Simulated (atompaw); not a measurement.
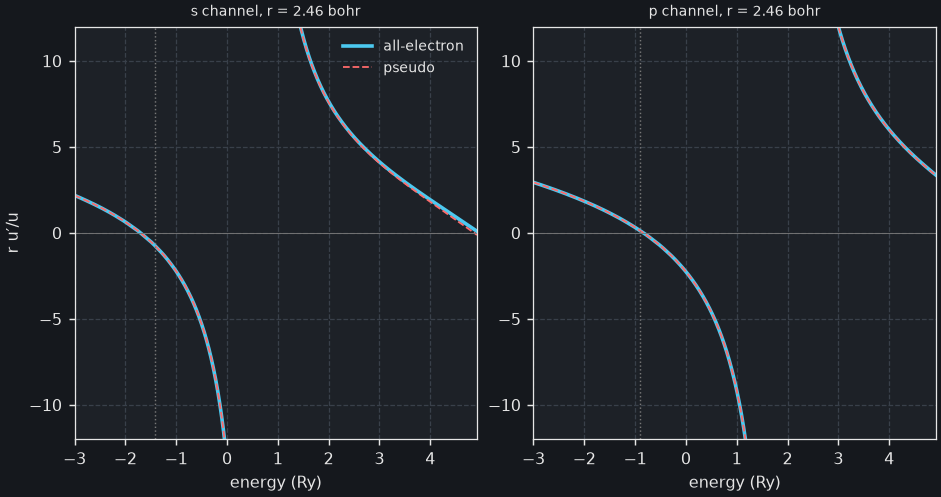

Logarithmic derivatives r u′/u at the test radius against energy, all-electron atom (solid) and pseudo-atom (dashed). Here u = r R(r). The dotted line marks the reference energy of the channel. Not drawn: d: not judged, the stored energies step over a narrow level.

- Poles, where the radial function vanishes at the test radius: s: all-electron at 0.6 Ry, pseudo at 0.6 Ry; p: all-electron at 1.9 Ry, pseudo at 1.9 Ry.
- Zeros of the logarithmic derivative: s: all-electron -1.7 Ry, pseudo -1.7 and 4.9 Ry; p: all-electron -0.8 Ry, pseudo -0.8 Ry. The potential isn't sound: its ghost test gives ghost states below the valence levels: s at -6636.2 eV, p at -94.0 eV, d at -29.5 eV.

Pseudopotential generation for In

System: indium (In, Z = 49), core [Kr] 4d10, reference valence 5s1.5 5p0 (an ion of charge +1.5), valence charge 3.
Method: PAW (atompaw) potential, PBE, scalar-relativistic, made with atompaw 4.2.0.5.

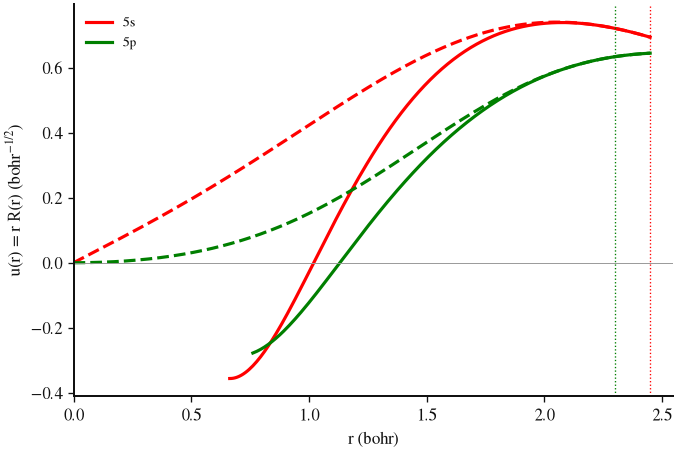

Pseudo-waves (dashed) against the all-electron radial functions (solid). Dotted lines mark the matching radii. The innermost oscillations of some all-electron curves aren't drawn. Pseudo-waves: 5s has no node; 5p has no node.

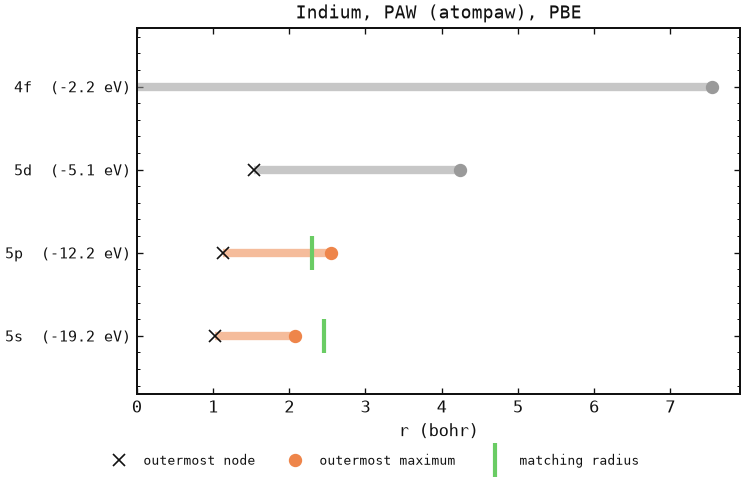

Outer shells of the all-electron reference atom: each bar runs from the outermost node (or the nucleus) to the outermost maximum of u(r); the tick is the radius chosen for the pseudo-wave. Shells without a tick have no pseudo-wave of their own. Levels, nodes and maxima are from ld1.x, scalar-relativistic.

- Radii against the shells: 5s: 2.45 bohr, outside the maximum; 5p: 2.30 bohr, between node and maximum.

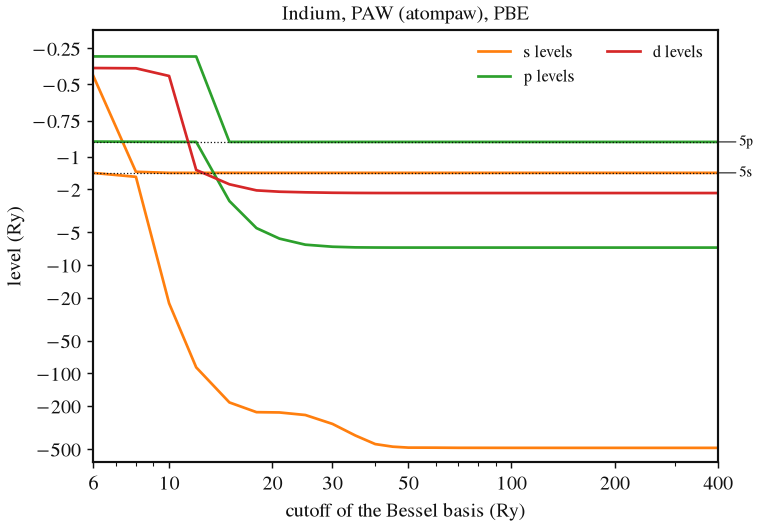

The pseudo-atom Hamiltonian at the reference potential is diagonalised in spherical Bessel functions (20 bohr box) up to the cutoff. Curves: the lowest levels of each channel that holds a bound state. Dotted lines: the all-electron valence levels.

- Ghost states: below the valence levels: s at -6636.2 eV, p at -94.0 eV, d at -29.5 eV. A ghost is a state of the pseudo-atom that lies below a valence level of its channel, or is bound in a channel without one, and matches no all-electron valence level; bound levels above the valence ones can be real empty states. The p ghost lies close to the 4p core level of the all-electron atom (-6.67 Ry), so the potential binds a state that should have stayed in the core. The d ghost lies close to the 4d core level of the all-electron atom (-2.29 Ry), so the potential binds a state that should have stayed in the core. In Ry: s -487.75, p -6.91, d -2.17.
- Onset of the ghost: the lowest s curve lies clearly below the lowest valence level of its channel from about 8 Ry on and ends at -487.75 Ry.
- All-electron valence levels: 5s: -1.41 Ry; 5p: -0.90 Ry.

These pictures come from the run below.

Input file:
```
In 49
GGA-PBE scalarrelativistic loggrid 1500 logderivrange -3 5 201
5 5 4 0 0 0
5 0 1.5
5 1 0
0 0 0
c
c
c
c
v
c
c
c
v
c
c
2
2.45 2.10 2.10 1.65
y
-0.55
n
y
1.35
n
y
0.45
y
0.85
n
custom polynom gramschmidtortho sinc
3 0 troulliermartins
2.45
2.45
2.30
2.30
2.45
2.45
```

The lines that ask for output files, and the closing END, are left off the end of the input.

Command:
```bash
atompaw < In.input > In.log
```

Output:
```
 Completed calculations for In (AE)

 Exchange-correlation type: GGA, Perdew-Burke-Ernzerhof

 Radial integration grid is logarithmic
 r0 =   1.7725997E-04 h =   8.6857385E-03   n =      1500 rmax =   8.0000000E+01

 Scalar relativistic calculation

 AEatom converged in  23 iterations
   nz     =  49.00
   delta  =       8.168899667507E-15

 All Electron Orbital energies:
  n  l      occupancy      energy
  1  0      2.0000000E+00 -2.0408449E+03
  2  0      2.0000000E+00 -3.0636135E+02
  3  0      2.0000000E+00 -5.8886422E+01
  4  0      2.0000000E+00 -9.7230590E+00
  5  0      1.5000000E+00 -1.4118255E+00
  2  1      6.0000000E+00 -2.7506565E+02
  3  1      6.0000000E+00 -4.8638298E+01
  4  1      6.0000000E+00 -6.6710674E+00
  5  1      0.0000000E+00 -8.9813000E-01
  3  2      1.0000000E+01 -3.2731088E+01
  4  2      1.0000000E+01 -2.2915450E+00

 Total energy
   Total                    :   -11762.25129943521824

 ---
 Completed calculations for In (SC)

 Exchange-correlation type: GGA, Perdew-Burke-Ernzerhof

 Radial integration grid is logarithmic
 r0 =   1.7725997E-04 h =   8.6857385E-03   n =      1500 rmax =   8.0000000E+01

 Scalar relativistic calculation

 SCatom converged in   3 iterations
   nz     =  49.00
   delta  =       7.938385847109E-18

 Valence Electron Orbital energies:
  n  l      occupancy      energy
   5  0      1.5000000E+00 -1.4118255E+00
   5  1      0.0000000E+00 -8.9812999E-01

 Total energy
   Total                    :   -11762.25129944156652
   Valence                  :     -320.05786370187633

 PAW parameters:
       lmax =            2
         rc =    2.4570847225202912
        irc =         1099
   rc_shape =    2.1014342202123588
    rc_vloc =    2.1014342202123588
    rc_core =    1.6621016241381024
   Vloc: Norm-conserving Troullier-Martins with l= 3;e=   0.0000E+00
   Projector type: polynomial pseudization + Gram-Schmidt ortho.
   Sinc^2 compensation charge shape zeroed at   2.1014E+00

 Number of basis functions     6
 No.   n  nodes  l      Energy         Cp coeff         Occ
  1    5    4    0   -0.1411825E+01  0.1000000E+01  0.1500000E+01
  2  999    5    0   -0.5500000E+00  0.2666873E-02  0.0000000E+00
  3    5    3    1   -0.8981300E+00  0.1000000E+01  0.0000000E+00
  4  999    4    1    0.1350000E+01  0.2628407E-01  0.0000000E+00
  5  999    2    2    0.4500000E+00  0.1000000E+01  0.0000000E+00
  6  999    3    2    0.8500000E+00  0.8517957E-02  0.0000000E+00

 Eigenvalues of overlap operator (in the basis of projectors):
    1        9.95166871E-03
    2        2.44339765E-01
    3        5.47370148E-01
    4        6.15431533E+00
    5        6.41289731E+00
    6        1.94556707E+02

 Orbital leakage outside PAW augmentation regions
   orb  is_core?  %out_of_sphere
   1 0    T           0.00
   2 0    T           0.00
   3 0    T           0.00
   4 0    T           0.01
   5 0    F          42.78
   2 1    T          -0.00
   3 1    T           0.00
   4 1    T           0.08
   5 1    F          66.57
   3 2    T           0.00
   4 2    T           2.21

 Summary of PAW energies
   Total valence energy     :   -320.05786864718851
   Smooth energy            :     -5.89163983973064
   One center               :   -314.16622880745786
   Smooth kinetic           :      0.67425529250434
   Vloc energy              :     -1.20455139824997
   Smooth exch-corr         :    -14.09439499023102
   One-center xc            :   -304.29429256698450
```

Key numbers:

- outcome: generated, with a ghost state
- cutoffs needed: 10 Ry and 10 Ry (the cutoffs, on a coarse ladder, from which the occupation-weighted sum of valence levels, in a spherical-Bessel basis at the reference potential, stays within 10 and 1 mRy of its value at 400 Ry); ghost states and empty shells don't enter this sum
- ghost test: ghost states below the valence levels: s at -6636.2 eV, p at -94.0 eV, d at -29.5 eV (spherical-Bessel basis up to 400 Ry, 20 bohr box)
- lowest eigenvalue of the overlap operator S in a Bessel basis (separate test): 0.0023 (s channel)
- overlap eigenvalues printed by atompaw (projector basis): 0.00995, 0.244, 0.547, 6.15, 6.41, 195
- share of each valence orbital outside the PAW sphere: 5s 43 %, 5p 67 %
- range over which the phases arctan(r u′/u) at the test radius agree within 0.05 rad (a looser test near the poles than one of phase shifts): s: up to about 4.2 Ry; p: over the whole range computed; d: not judged, the stored energies step over a narrow level
- valence energy, all-electron and PAW: −320.0579 and −320.0579 Ry
- hardware: 1 CPU thread, shared host
- wall time: 1.8 s

Remarks:

The potential has a bound ghost state, so it can't be used as it stands. The overlap operator is close to singular, which makes the set fragile in plane-wave runs.
